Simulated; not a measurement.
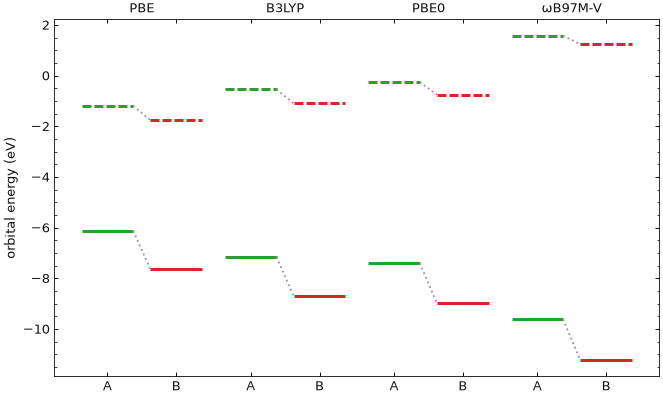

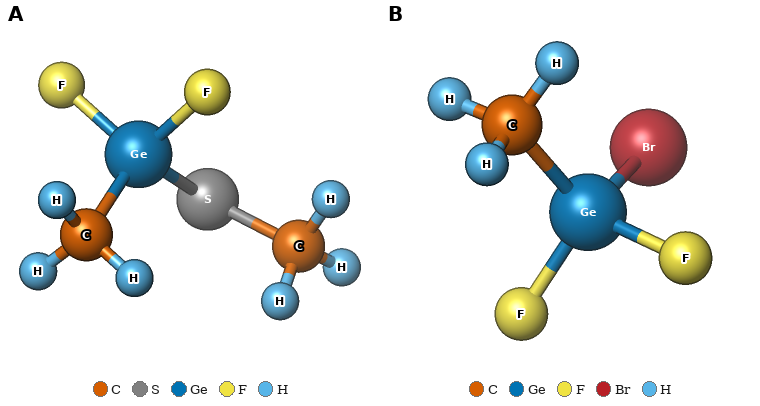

One change: A, C₂H₆F₂GeS (SMILES C[S][Ge]([CH3])([F])[F]), becomes B, CH₃BrF₂Ge (SMILES [CH3][Ge]([F])([F])[Br]). CH₃S (bound through S) on Ge is replaced by Br. HOMO (solid) and LUMO (dashed) computed in def2-TZVPP at PBE0-D4/def2-TZVP geometries, both minima by their frequencies, gas phase. Empty levels above zero depend strongly on the basis.

Question: What does the change do to HOMO and LUMO?

Answer: PBE: the HOMO falls by 1.52 eV, the LUMO falls by 0.57 eV, and the separation goes from 4.94 to 5.89 eV. B3LYP: the HOMO falls by 1.55 eV, the LUMO falls by 0.55 eV, and the separation goes from 6.62 to 7.61 eV. PBE0: the HOMO falls by 1.59 eV, the LUMO falls by 0.50 eV, and the separation goes from 7.15 to 8.24 eV. ωB97M-V: the HOMO falls by 1.61 eV, the LUMO falls by 0.34 eV, and the separation goes from 11.20 to 12.47 eV.

Question: Do the functionals agree on the effect?

Answer: They agree on the direction for both levels; the HOMO shift lies between −1.61 and −1.52 eV and the LUMO shift between −0.57 and −0.34 eV, while the separations themselves differ by up to 6.6 eV between functionals.

Caveats: one conformer of each flexible molecule.
